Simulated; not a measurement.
# Abstraction of F: C4H5F + C2H9Si2 → C4H5 + C2H9FSi2

Species: C4H5F `CC#CCF`, singlet; C2H9Si2 `C[SiH][SiH2]C`, doublet; C4H5 `[CH2]C#CC`, doublet; C2H9FSi2 `C[SiH2][SiH](C)F`, singlet. A radical takes F: the energy is the difference in strength between the C–F bond broken and the Si–F bond made.

Shapes, held fixed at every level: PBE0-D4/def2-TZVP. Flexible molecules stand in one conformer, not always the lowest. Programs: an electronic-structure code. Electronic energies: no zero-point or thermal term.

```
               level                    kind  ΔE (kJ/mol)
       HF/def2-TZVPP            Hartree–Fock       -237.1
    SPW92/def2-TZVPP                     LDA       -194.0
r2SCAN-D4/def2-TZVPP                meta-GGA       -220.3
 B3LYP-D4/def2-TZVPP           global hybrid       -215.5
  PBE0-D4/def2-TZVPP           global hybrid       -202.2
  wB97M-V/def2-TZVPP  range-separated hybrid       -211.8
   B2PLYP/def2-TZVPP           double hybrid       -211.3
```

B2PLYP/def2-TZVPP gives ΔE = -211.3 kJ/mol; the levels span -237.1 to -194.0. The median of the levels is -211.8. No measured value is set beside it here. Spin contamination: C4H5 (⟨S²⟩ up to 0.94). Open shells run unrestricted.

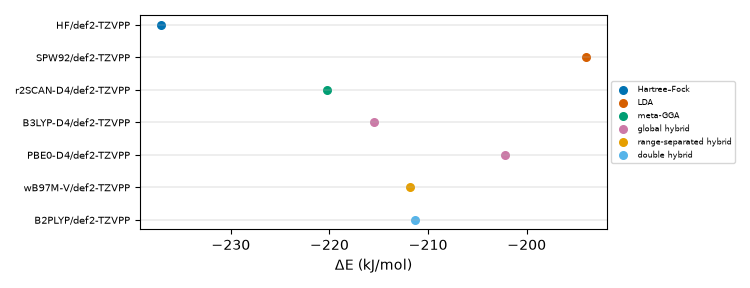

The values of the table, level by level.

Cost: 31 timed runs behind this (inputs of 9 to 14 atoms) took 0.95 s to 4.5 min of wall time each (median 7 s), on 2 to 4 threads of AMD EPYC 7R13 or AMD EPYC 9R45 (where recorded), plus one NVIDIA H100 GPU for 9 of the runs. Some hosts and some GPUs were shared with other jobs. The program was a development build.
